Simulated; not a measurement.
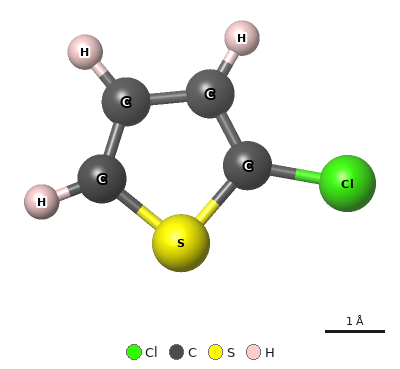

This is the input geometry for a relaxation of C4H3ClS. The picture is a ball-and-stick view, seen face on.

The start comes from PBE-D4/def2-SVP.

All numbers below come from an electronic-structure code, RKS PBE0-D4/def2-TZVP.

Input
```yaml
crystal:
  periodic: [false, false, false]
  atoms:
    - {symbol: Cl, position_ang: [1.665988, 0.956035, -2.316454]}
    - {symbol: C, position_ang: [0.640924, 0.502211, -1.010471]}
    - {symbol: C, position_ang: [0.783962, -0.581741, -0.165030]}
    - {symbol: C, position_ang: [-0.262941, -0.639800, 0.806043]}
    - {symbol: C, position_ang: [-1.173892, 0.390422, 0.682807]}
    - {symbol: S, position_ang: [-0.769413, 1.454167, -0.625152]}
    - {symbol: H, position_ang: [1.610999, -1.297957, -0.249394]}
    - {symbol: H, position_ang: [-0.340005, -1.421618, 1.574218]}
    - {symbol: H, position_ang: [-2.067122, 0.591780, 1.286434]}
basis:
  gaussian: {orbitals: def2-TZVP}
hamiltonian: {xc: pbe0, dispersion: d4}
relax: {f_tol: 0.005, max_steps: 150}
```

Command:
```bash
dft run in.yaml --threads 2 --pin off --events-out ev --progress --plain --max-ram 31744MiB --backend cuda --devices 0, --max-vram 18GiB
```

Q: Predict the outcome.

A: The largest moves after the best rigid fit, 0.036 Å, are those of Cl1 and H9. Largest moves by element: Cl 0.036 Å, H 0.035 Å, S 0.029 Å, C 0.019 Å. Some distances before and after: C2–S6 1.745 → 1.713 Å, C5–S6 1.734 → 1.708 Å, C2–C3 1.382 → 1.362 Å, C3–H7 1.097 → 1.081 Å. After 5 geometry steps the energy has fallen by 6.54 kJ/mol. The largest force component goes from 0.89 to 0.0014 eV/Å. The run took about 12 s of wall time on a shared GPU.

Step by step:

```tsv
step	E − E(0), kJ/mol	largest force component, eV/Å
0	0.00	0.8860
1	-5.65	0.4544
2	-6.52	0.0978
3	-6.54	0.0286
4	-6.54	0.0071
5	-6.54	0.0014
```

The structure at the end:

```xyz
9

Cl    1.6484    0.9421   -2.2889
C     0.6296    0.4974   -0.9961
C     0.7747   -0.5721   -0.1654
C    -0.2624   -0.6310    0.7977
C    -1.1596    0.3863    0.6740
S    -0.7562    1.4307   -0.6157
H     1.5886   -1.2787   -0.2466
H    -0.3370   -1.4016    1.5532
H    -2.0375    0.5803    1.2708
```

Hardware: one NVIDIA H100 GPU, with 2 threads (processor not recorded). The GPU was shared, and the program was a development build.
